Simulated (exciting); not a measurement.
SiTe

The calculation's input:

```
<input>
  <title>SiTe</title>
  <structure speciespath="./" tshift="false">
    <crystal scale="1">
      <basevect>7.019077548071 0.000000000000 0.000000000000</basevect>
      <basevect>-3.509538774035 6.078699467256 0.000000000000</basevect>
      <basevect>0.000000000000 0.000000000000 9.403981232503</basevect>
    </crystal>
    <species speciesfile="Si.xml" rmt="2">
      <atom coord="0.000000000000 0.000000000000 0.500000000000"/>
    </species>
    <species speciesfile="Te.xml" rmt="2.3">
      <atom coord="0.000000000000 0.000000000000 0.000000000000"/>
    </species>
  </structure>
  <groundstate do="fromscratch" ngridk="5 5 4" rgkmax="6.8" gmaxvr="14" lmaxapw="10" lmaxmat="10" lmaxvr="8" xctype="LDA_PW" stype="Gaussian" swidth="0.00036749" nempty="10" ValenceRelativity="iora*" epsengy="1e-05" epspot="1e-05" maxscl="60" tforce="true" outputlevel="low"/>
  <properties>
    <chargedensityplot>
      <plot3d>
        <box grid="19 19 25">
          <origin coord="0 0 0"/>
          <point coord="1 0 0"/>
          <point coord="0 1 0"/>
          <point coord="0 0 1"/>
        </box>
      </plot3d>
    </chargedensityplot>
    <elfplot>
      <plot3d>
        <box grid="19 19 25">
          <origin coord="0 0 0"/>
          <point coord="1 0 0"/>
          <point coord="0 1 0"/>
          <point coord="0 0 1"/>
        </box>
      </plot3d>
    </elfplot>
    <exccplot>
      <plot3d>
        <box grid="19 19 25">
          <origin coord="0 0 0"/>
          <point coord="1 0 0"/>
          <point coord="0 1 0"/>
          <point coord="0 0 1"/>
        </box>
      </plot3d>
    </exccplot>
  </properties>
</input>
```

Launched as:

```sh
OMP_NUM_THREADS=1 exciting_smp
```

Below, planes, directions and counts refer to the conventional cell (a = 3.71 Å, b = 3.71 Å, c = 4.98 Å, α = 90.00°, β = 90.00°, γ = 120.00°).

Space group P6/mmm; a generated structure, not necessarily the stable one.

Computed with Kohn-Sham DFT of a periodic cell, LDA, all-electron LAPW+lo, shipped species files in exciting.

Question: What will maps of the electron density and electron localisation function show?

Answer: Si–Te (2.49 Å): ρ at the midpoint is about 0.52 e/Å³; the ELF peaks at about 0.75 between the atoms.

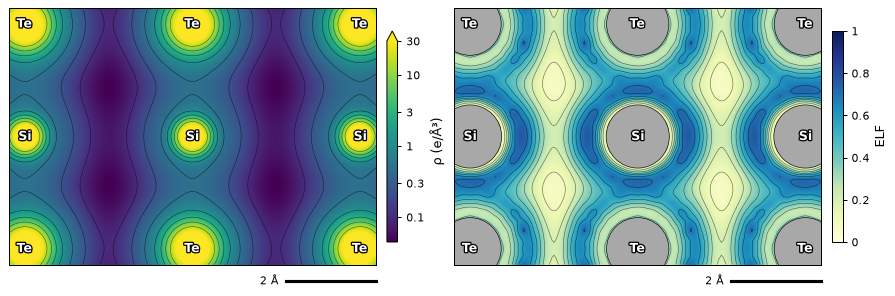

Computed electron density and electron localisation function on the (100) plane of the conventional cell, in this order. Grey discs cover the atomic cores in the ELF map. 

Time and hardware: the LDA single point behind this (2 atoms in its input) took 36 s on one thread of Intel Xeon Platinum 8488C (Sapphire Rapids). The host was shared with other jobs, which can slow a run.
